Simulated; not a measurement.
# A thicker film of SiC (10-10) from two thinner ones

In a field along its normal an insulating film takes a dipole p. Written as a length, p/(ε₀AE), it should grow by 1 − 1/ε for each ångström added.

Set-up. Plane waves with PAW datasets (the program's set soft_2), r2SCAN; wurtzite films relaxed at a bulk in-plane lattice constant near the measured one, then held in weak fields of both signs with a dipole correction (A is the cell's area, E the outer field).

| run | distance between the outer atoms (Å) | p/(ε₀AE) (Å) |
| --- | --- | --- |
| 3 units | 6.017 | 7.713 |
| 4 units | 8.681 | 9.962 |
| 6 units | 14.009 | ? |

**Question.** What value belongs in the row marked “?”, and how far can the other rows tell?

Two rows fix a line: slope = (9.962 − 7.713) / (8.681 − 6.017) = 0.8442, intercept 2.6335. That slope means ε = 1/(1 − 0.8442) = 6.42. At 14.009 it gives 0.8442 × 14.009 + 2.6335 = 14.460 Å, beyond the rows fitted. Rounding of the rows alone allows about ±0.005 Å there; two rows can't show whether the line holds.

The run itself gives 14.449 Å: a miss of −0.011 Å, or 0.1 % of the value. The length is met to within 1 %, though ε is more sensitive than the length: the two thickest films give ε = 6.34.

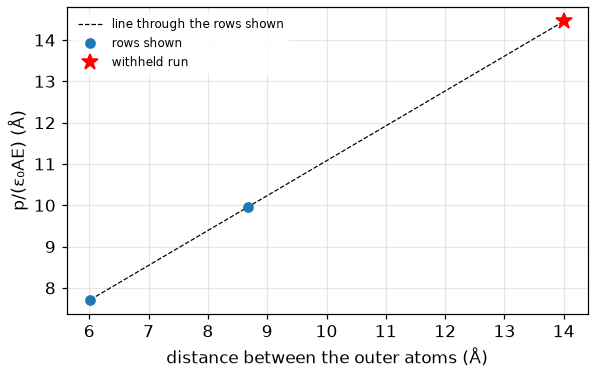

The fit and the withheld run.

Caveats: This is the electronic response alone. A unit is one step of the cut along the normal (a plane, a pair of planes or a cell), and the layers relax along it, away from their bulk spacing where the functional's lattice constant differs from the one held.

Wall times in the study that this comes from, which may hold more runs than are used here (r2SCAN, SiC, k-mesh 8×6×1, cutoff 500 eV), all on 8 threads of Arm Neoverse V2, shared host:

| run | atoms | runs | wall time |
| --- | --- | --- | --- |
| relaxation of atoms | 12 | 3 | 29 to 55 s each |
| SCF | 12 | 3 | 10 to 11 s each |
| relaxation of atoms | 16 | 1 | 72 s |
| SCF | 16 | 3 | 16 to 19 s each |
| relaxation of atoms | 24 | 3 | 79 s to 2.4 min each |
| SCF and DOS | 24 | 1 | 36 s |
| SCF | 24 | 2 | 33 s each |
